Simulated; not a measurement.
# The stack of blue phosphorene under 1T-ZrO2, shifted by a third of the diagonal between two gates, part 2 of 4

Aim: screening and gap of the neutral stack of blue phosphorene under 1T-ZrO2, shifted by a third of the diagonal between oppositely charged gates.

Plane-wave DFT, LDA, built-in PAW (the session's first sound run).

So far. Step 2 (Relaxation): The lattice constant a goes from 3.275 to 3.236 Å.

## (3) Gated layer, displacement field 0, start network

The slab is cut off from its images along the normal. Two sheets of opposite charge stand for the gates, so the stack stays neutral in a displacement field; barriers ahead of the sheets keep electrons from leaking to them. The uncharged case sets the zero.

The cell differs from the one that the last finished run ended in (c 44.556 → 42.666 Å).

Contents of input.yaml:

```yaml
crystal:
  lattice:
    - [3.2359223237, 0.0, 0.0]
    - [-1.6179611619, 2.802390937, 0.0]
    - [0.0, 0.0, 42.6664823135]
  atoms:
    - { symbol: P, position: [0.6666666667, 0.3333333333, 0.4312518633] }
    - { symbol: P, position: [0.3333333333, 0.6666666667, 0.4601533139] }
    - { symbol: O, position: [0.0, 0.0, 0.5246257728] }
    - { symbol: Zr, position: [0.3333333333, 0.6666666667, 0.5466055998] }
    - { symbol: O, position: [0.6666666667, 0.3333333333, 0.5687481367] }
  periodic: [true, true, false]
  symmetry: { detect: true }
kpoints:
  mp_grid: { grid: [54, 54, 1] }
  band_path:
    path: [[0, 0, 0], [0.5, 0, 0], [0.33333333, 0.33333333, 0], [0, 0, 0]]
    npoints: 16
hamiltonian:
  xc: lda
scf:
  occupations: { method: fermi_dirac, width: 0.02585 }
  convergence: { dr2_threshold: 1.0e-10 }
output:
  forces: true
  eigenvalues: true
  dos: { projected: true, e_range: [-3, 3], de: 0.01 }
  write_potential: true
  write_density: true
  volumetric_format: npy
  elf: true
external_charges:
  - { charge: 0, barrier: 10, axis: 3, height: 28.766, sigma: 0.25 }
  - { charge: 0, barrier: 10, axis: 3, height: 13.9, sigma: 0.25 }
```

Run with:

```sh
$ dft run input.yaml --threads 4 --pin off --max-ram 6144MiB --backend cpu --events-out ev --progress --plain --runs-dir out
```

Numbers of over 12 decimals in the logs are rounded to 6 here.

The program printed:

```text
[...]
Crystal: 5 atoms, lattice volume = 386.913 Å³
Basis set: ecut = 420 eV, 7703 PW (Γ)
Bands: 22, of which v1, the nominal top of the filled ones, is band 17 counted from 1 (16 counted from 0)
Symmetry: 6 space group operations
[...]
k-points: 271 of 2916 (time reversal used)
[...]
SCF iter   1: F=—  HF=-6644.466343 eV  |F-HF|=—  |Δ(HF+E_count)|=         —  Δρ=6.06e-3  dr2=2.34e-1  ethr=1.77e-3  ⟨swp⟩=16.1  Hψ=62934  notcnv=0
[...]
SCF iter  12: F=-6644.424928 eV  HF=-6644.424928 eV  |F-HF|=2.18e-11  |Δ(HF+E_count)|=  4.18e-11  Δρ=5.82e-8  dr2=4.72e-11  ethr=1.00e-12  ⟨swp⟩=21.9  Hψ=56930  notcnv=0
SCF 1 converged in 12 iterations: F = -6644.424928 eV  dr2 = 4.72e-11
[...]
NSCF: frozen V_eff on 49 k-points
[...]
SCF converged after 12 iterations
Free energy (F): -6644.424928 eV
[...]
Internal energy: -6644.424928 eV  (E = F + TS)
E sigma→0 (E₀):  -6644.424928 eV
Fermi energy:    -5.382176 eV
[...]
--- Forces (eV/Å), atoms and charges each counted from 1 ---
  atom   1  P      0.00000000     0.00000000    -0.00011302
  atom   2  P     -0.00000000    -0.00000000     0.00136923
  atom   3  O      0.00000000     0.00000000    -0.00013262
  atom   4  Zr    -0.00000000     0.00000000     0.00092463
  atom   5  O     -0.00000000    -0.00000000    -0.00147119
  external charge   1     0.00000000     0.00000000     0.00003324
  external charge   2     0.00000000     0.00000000    -0.00051483
  max |Σ_I F_I| component, the external charges' with the atoms': 9.54e-5 eV/Å
--- Band table (eV; the first three rows and the last of 271) ---
  k-point 0: bands = [... 13 lower, -8.3594, -6.5881, -6.4657, -6.4657, -3.5527, -3.5527, -2.4251, -2.4123, ... 1 higher]
  k-point 1: bands = [... 13 lower, -8.3647, -6.5867, -6.5195, -6.4800, -3.5500, -3.5442, -2.4315, -2.3938, ... 1 higher]
  k-point 2: bands = [... 13 lower, -8.3804, -6.6828, -6.5719, -6.5220, -3.5423, -3.5189, -2.4818, -2.3397, ... 1 higher]
  k-point 270: bands = [... 13 lower, -9.2410, -8.7857, -8.1151, -8.0320, -4.2869, -3.6782, -2.2087, -2.1537, ... 1 higher]
```

Run time: 1.7 min. Hardware: 4 threads of Arm Neoverse V1, shared host; peak memory 2 GiB; 6.9 min of CPU time.

In the SCF lines HF is the Harris–Foulkes energy and dr2 the Hartree energy of the density residual, in eV; the loop may stop once dr2 is under the threshold and the program's other checks hold. Hψ counts applications of the Hamiltonian.

This step gave:

```
gap on the k-mesh                                                                   : 1.794 eV
gap along the path                                                                  : 1.796 eV
smallest direct gap along the path                                                  : 2.045 eV
gap, the smaller of path and mesh                                                   : 1.794 eV
potential beyond the upper barrier and gate, less the barrier, from the Fermi level : 5.408 eV
```

Running mean over a fixed 2.5 Å (it still follows the layers) of the planar mean; beyond a gate it holds the 10 eV model barrier. Table of electron's electrostatic potential energy less the Fermi level by z:

```tsv
z (Å)	electron's electrostatic potential energy less the Fermi level (eV)
4	15.4
6	15.4
8	15.4
10	15.4
12	15.4
14	9.96
16	5.09
18	-5.07
20	-5.29
22	-4.22
24	-9.56
26	4.81
28	7.37
30	14.9
32	15.4
34	15.4
36	15.4
38	15.4
```

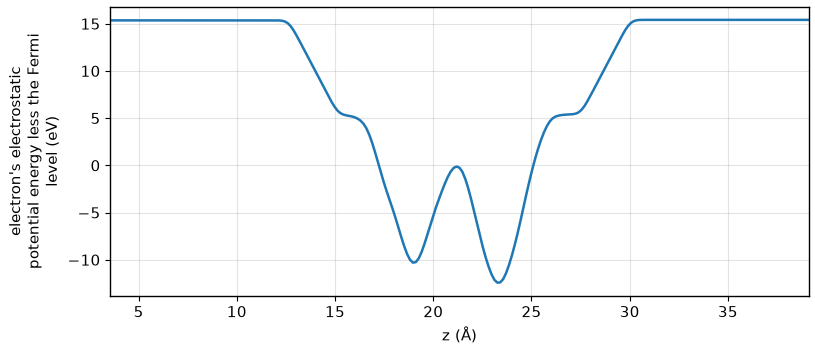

Electron's electrostatic potential energy less the Fermi level against z.

The density of states has structure finer than the step of the table below, so its rows give means over 0.25 eV, whole bins alone (the curve runs from -3 to 2.65 eV). Peaks (eV: height): -2.890: 5.26, -2.830: 7.24, -0.950: 8.19, 1.690: 4.29, 2.050: 6.63, 2.350: 4.22, 2.580: 7.13.

The density of states by energy, zero at the Fermi level of the run, which the smearing sets inside the gap; means over each step:

```tsv
energy (eV)	density of states (states/eV a cell)
-2.75	2.16
-2.50	0.603
-2.25	1.61
-2.00	1.24
-1.75	1.07
-1.50	1.02
-1.25	1.38
-1.00	3.03
-0.75	0
-0.50	0
-0.25	0
0.00	0
0.25	0
0.50	0
0.75	0.0101
1.00	0.947
1.25	1.10
1.50	1.52
1.75	3.19
2.00	4.54
2.25	3.64
2.50	3.37
```

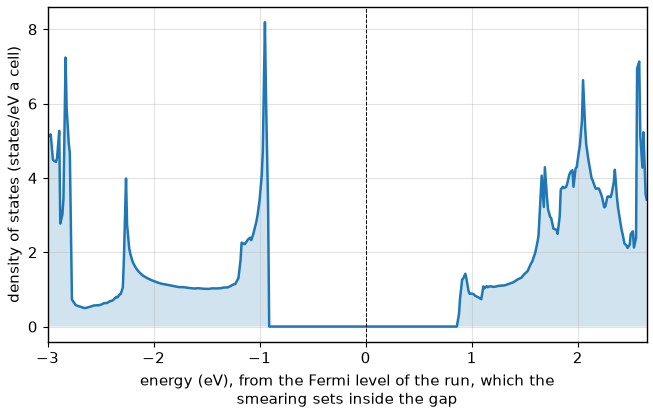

Density of states against energy.

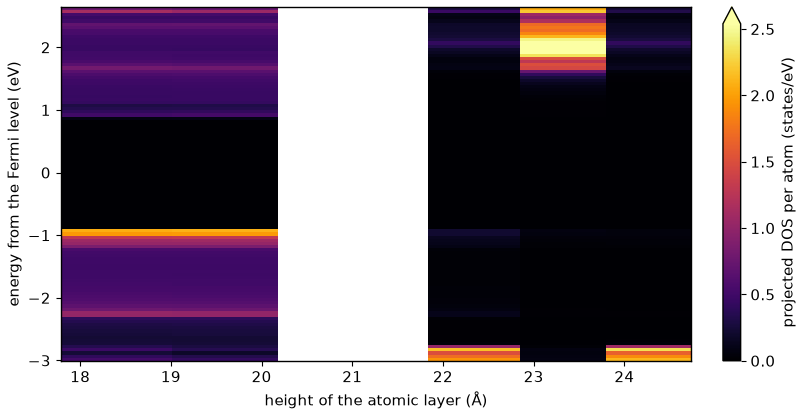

Projected DOS per atom over height of the atomic layer and energy from the Fermi level. Layers: P P O Zr O from below.

The electronic bands at the labelled points (eV, zero at the Fermi level of the run, which the smearing sets inside the gap):

```tsv
point	band 14	band 15	band 16	band 17	band 18	band 19	band 20	band 21
Γ	-2.98	-1.21	-1.08	-1.08	1.83	1.83	2.96	2.97
M	-3.59	-3.31	-3.19	-2.28	0.93	1.68	2.56	2.90
K	-3.86	-3.40	-2.73	-2.65	1.10	1.70	3.17	3.23
Γ	-2.98	-1.21	-1.08	-1.08	1.83	1.83	2.96	2.97
```

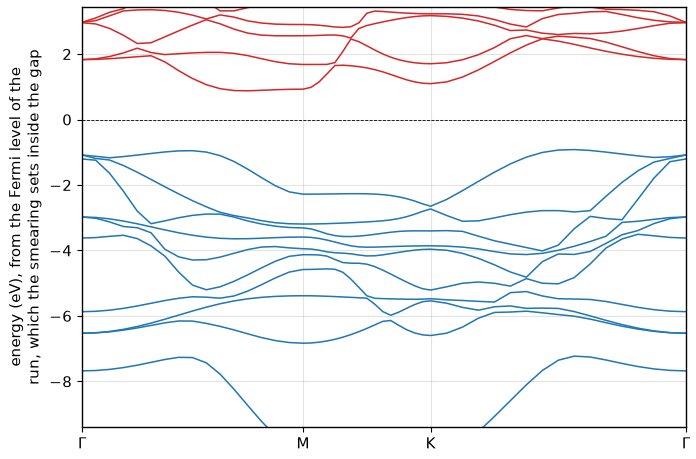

Electronic bands along the path; lines of filled and empty bands in two colours.

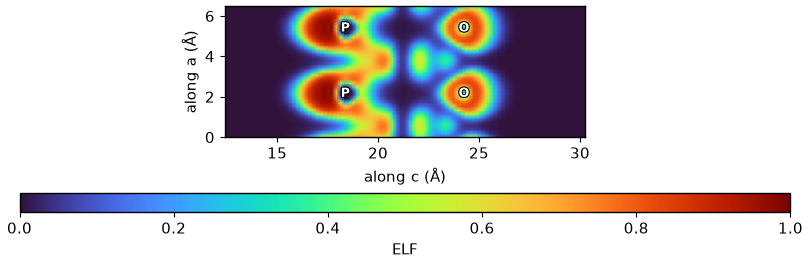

ELF in the ca plane at fractional y = 0.333, with atoms of P and O within 0.2 Å of it. It is the smooth field of the valence electrons, not physical close to the nuclei. The far vacuum is left out of the map.

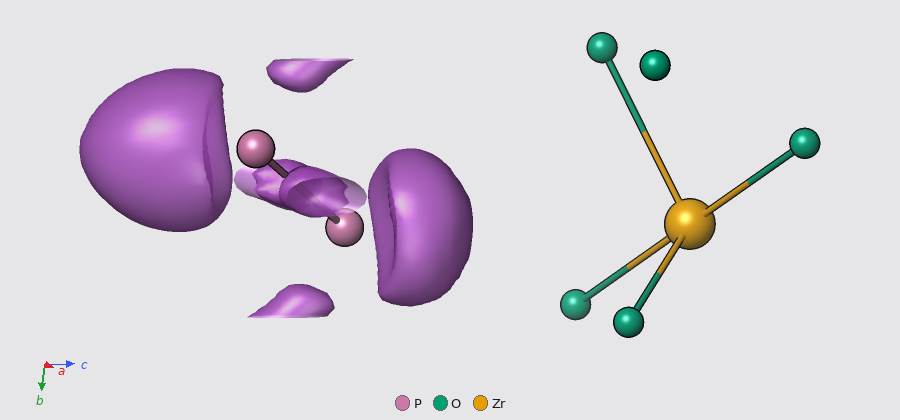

Surface of ELF = 0.85. Bonds to atoms that aren't drawn are left out.

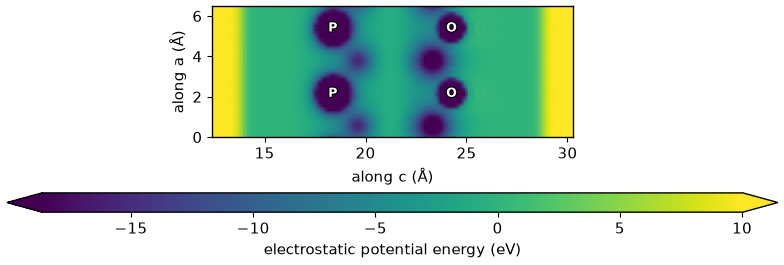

Electrostatic potential energy in the ca plane at fractional y = 0.333, with atoms of P and O within 0.2 Å of it. With pseudopotentials it is smooth inside the atoms' cores, unlike the true potential. The far vacuum is left out of the map.

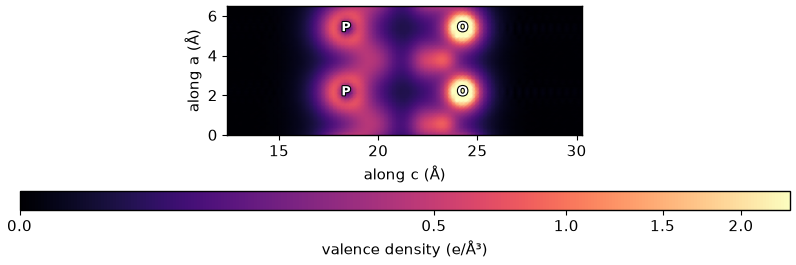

Valence density in the ca plane at fractional y = 0.333, with atoms of P and O within 0.2 Å of it. It is the smooth field of the valence electrons, not physical close to the nuclei. The colour scale is stretched toward low values. The far vacuum is left out of the map.

The gap, the smaller of path and mesh, is 1.794 eV.

## (4) Gated layer, displacement field 1.81 V/nm

input.yaml: that of step 3 with these lines changed.

```diff
@@ -26,3 +26,2 @@
   eigenvalues: true
-  dos: { projected: true, e_range: [-3, 3], de: 0.01 }
   write_potential: true
@@ -30,5 +29,6 @@
   volumetric_format: npy
-  elf: true
 external_charges:
   - { charge: 0, barrier: 10, axis: 3, height: 28.766, sigma: 0.25 }
+  - { charge: -0.009068, axis: 3, height: 30.266, sigma: 0.5 }
   - { charge: 0, barrier: 10, axis: 3, height: 13.9, sigma: 0.25 }
+  - { charge: 0.009068, axis: 3, height: 12.4, sigma: 0.5 }
```

The program printed:

```text
[...]
Crystal: 5 atoms, lattice volume = 386.913 Å³
Basis set: ecut = 420 eV, 7703 PW (Γ)
Bands: 22, of which v1, the nominal top of the filled ones, is band 17 counted from 1 (16 counted from 0)
Symmetry: 6 space group operations
[...]
k-points: 271 of 2916 (time reversal used)
[...]
SCF iter   1: F=—  HF=-6648.678079 eV  |F-HF|=—  |Δ(HF+E_count)|=         —  Δρ=5.83e-2  dr2=1.45e1  ethr=3.10e-3  ⟨swp⟩=16.2  Hψ=61721  notcnv=0
[...]
SCF iter  14: F=-6644.415785 eV  HF=-6644.415785 eV  |F-HF|=3.55e-11  |Δ(HF+E_count)|=  1.09e-11  Δρ=7.55e-8  dr2=5.43e-11  ethr=1.00e-12  ⟨swp⟩=24.3  Hψ=65796  notcnv=0
SCF 1 converged in 14 iterations: F = -6644.415785 eV  dr2 = 5.43e-11
[...]
SCF converged after 14 iterations
Free energy (F): -6644.415785 eV
[...]
Internal energy: -6644.415785 eV  (E = F + TS)
E sigma→0 (E₀):  -6644.415785 eV
Fermi energy:    -5.532185 eV
[...]
--- Forces (eV/Å), atoms and charges each counted from 1 ---
  atom   1  P      0.00000000     0.00000000    -0.00035170
  atom   2  P      0.00000000    -0.00000000     0.00169428
  atom   3  O      0.00000000     0.00000000    -0.08128759
  atom   4  Zr    -0.00000000    -0.00000000     0.16202519
  atom   5  O      0.00000000    -0.00000000    -0.08138937
  external charge   1     0.00000000     0.00000000     0.00002724
  external charge   2     0.00000000     0.00000000    -0.00082075
  external charge   3     0.00000000     0.00000000    -0.00063935
  external charge   4     0.00000000     0.00000000     0.00082009
  max |Σ_I F_I| component, the external charges' with the atoms': 7.80e-5 eV/Å
--- Band table (eV; the first three rows and the last of 271) ---
  k-point 0: bands = [... 13 lower, -8.3423, -6.7334, -6.6187, -6.6187, -3.5379, -3.5379, -2.5769, -2.5649, ... 1 higher]
  k-point 1: bands = [... 13 lower, -8.3476, -6.7326, -6.6719, -6.6331, -3.5352, -3.5294, -2.5840, -2.5465, ... 1 higher]
  k-point 2: bands = [... 13 lower, -8.3633, -6.8363, -6.7166, -6.6750, -3.5274, -3.5041, -2.6343, -2.4923, ... 1 higher]
  k-point 270: bands = [... 13 lower, -9.1990, -8.8032, -8.2778, -8.1354, -4.4400, -3.6696, -2.1964, -2.1388, ... 1 higher]
```

The job ended after 1.9 min (4 threads; peak memory 2 GiB; 7.7 min of CPU time).

Numbers from this step:

* gap on the k-mesh: 1.791 eV
* gap along the path: 1.792 eV
* smallest direct gap along the path: 2.041 eV
* gap, the smaller of path and mesh: 1.791 eV
* potential beyond the upper barrier and gate, less the barrier, from the Fermi level: 6.565 eV

The electronic bands at the labelled points (eV, zero at the Fermi level of the run, which the smearing sets inside the gap):

```tsv
point	band 14	band 15	band 16	band 17	band 18	band 19	band 20	band 21
Γ	-2.81	-1.20	-1.09	-1.09	1.99	1.99	2.96	2.97
M	-3.44	-3.30	-3.03	-2.27	0.92	1.80	2.65	3.02
K	-3.67	-3.27	-2.75	-2.60	1.09	1.86	3.34	3.39
Γ	-2.81	-1.20	-1.09	-1.09	1.99	1.99	2.96	2.97
```

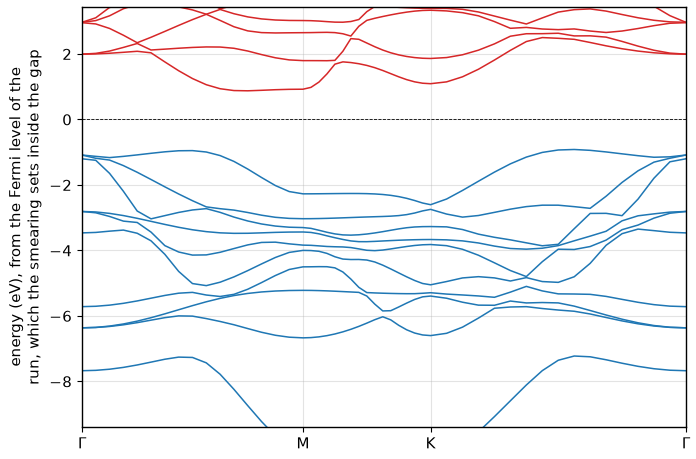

Electronic bands along the path; lines of filled and empty bands in two colours.

Force by atom:

```tsv
atom	x (eV/Å)	y (eV/Å)	z (eV/Å)	size
P1	0.000	0.000	0.000	0.000
P2	0.000	0.000	0.002	0.002
O3	0.000	0.000	-0.081	0.081
Zr4	0.000	0.000	0.162	0.162
O5	0.000	0.000	-0.081	0.081
```

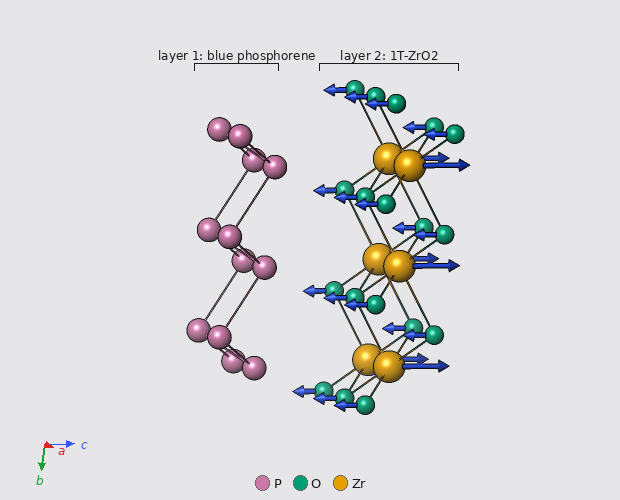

Force as arrows, the longest 0.162 eV/Å. Bonds to atoms that aren't drawn are left out. 2×3×1 cells are drawn. Some periodic images of atoms are drawn too.

The gap, the smaller of path and mesh, is 1.791 eV.

## (5) Gated layer, displacement field -1.81 V/nm

input.yaml: that of step 4 with these lines changed.

```diff
@@ -31,4 +31,4 @@
   - { charge: 0, barrier: 10, axis: 3, height: 28.766, sigma: 0.25 }
-  - { charge: -0.009068, axis: 3, height: 30.266, sigma: 0.5 }
+  - { charge: 0.009068, axis: 3, height: 30.266, sigma: 0.5 }
   - { charge: 0, barrier: 10, axis: 3, height: 13.9, sigma: 0.25 }
-  - { charge: 0.009068, axis: 3, height: 12.4, sigma: 0.5 }
+  - { charge: -0.009068, axis: 3, height: 12.4, sigma: 0.5 }
```

The program printed:

```text
[...]
Crystal: 5 atoms, lattice volume = 386.913 Å³
Basis set: ecut = 420 eV, 7703 PW (Γ)
Bands: 22, of which v1, the nominal top of the filled ones, is band 17 counted from 1 (16 counted from 0)
Symmetry: 6 space group operations
[...]
k-points: 271 of 2916 (time reversal used)
[...]
--- Band table (eV; the first three rows and the last of 271) ---
  k-point 0: bands = [... 13 lower, -8.3792, -6.4461, -6.3175, -6.3175, -3.5703, -3.5703, -2.2874, -2.2643, ... 1 higher]
  k-point 1: bands = [... 13 lower, -8.3845, -6.4443, -6.3717, -6.3318, -3.5676, -3.5618, -2.2859, -2.2458, ... 1 higher]
  k-point 2: bands = [... 13 lower, -8.4002, -6.5341, -6.4304, -6.3738, -3.5598, -3.5365, -2.3347, -2.1917, ... 1 higher]
  k-point 270: bands = [... 13 lower, -9.2858, -8.7808, -7.9568, -7.9224, -4.1388, -3.6904, -2.2243, -2.1710, ... 1 higher]
[key lines of the parts left out:]
SCF converged after 15 iterations
Free energy (F): -6644.416739 eV
Fermi energy:    -5.236782 eV
```

Run time: 2.1 min. Hardware: 4 threads; peak memory 2 GiB; 8.5 min of CPU time.

The electronic bands at the labelled points (eV, zero at the Fermi level of the run, which the smearing sets inside the gap):

```tsv
point	band 14	band 15	band 16	band 17	band 18	band 19	band 20	band 21
Γ	-3.14	-1.21	-1.08	-1.08	1.67	1.67	2.95	2.97
M	-3.75	-3.35	-3.31	-2.29	0.93	1.56	2.45	2.81
K	-4.05	-3.54	-2.72	-2.69	1.10	1.55	3.01	3.07
Γ	-3.14	-1.21	-1.08	-1.08	1.67	1.67	2.95	2.97
```

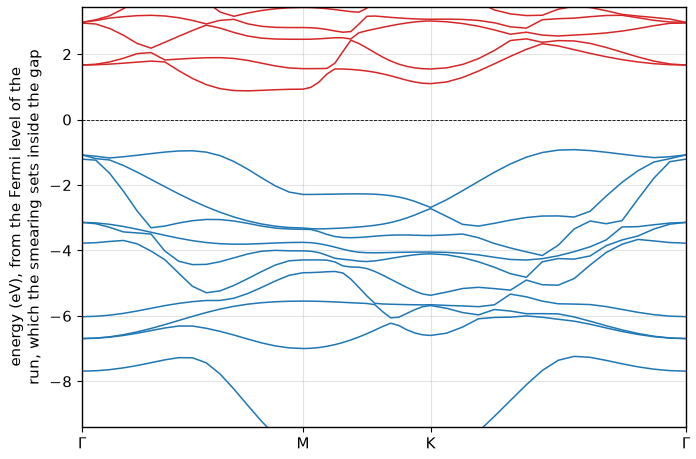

Electronic bands along the path; lines of filled and empty bands in two colours.

The gap, the smaller of path and mesh, is 1.796 eV.

(Part 2 of 4 ends here.)

[Logs are printed without paths, hosts, clocks, repeated set-up lines and the standing remarks that a program may print on its own settings, such as how far it seeks lower states.]

[Hosts, paths, dates, database ids (printed as entryN), source tags and the programs' standing remarks are cut or masked in the printed files.]

[Maps of the electrostatic potential energy from the program leave out the sawtooth potential of an applied field or a dipole correction, so their vacuum need not be flat; planar profiles and work functions include it.]
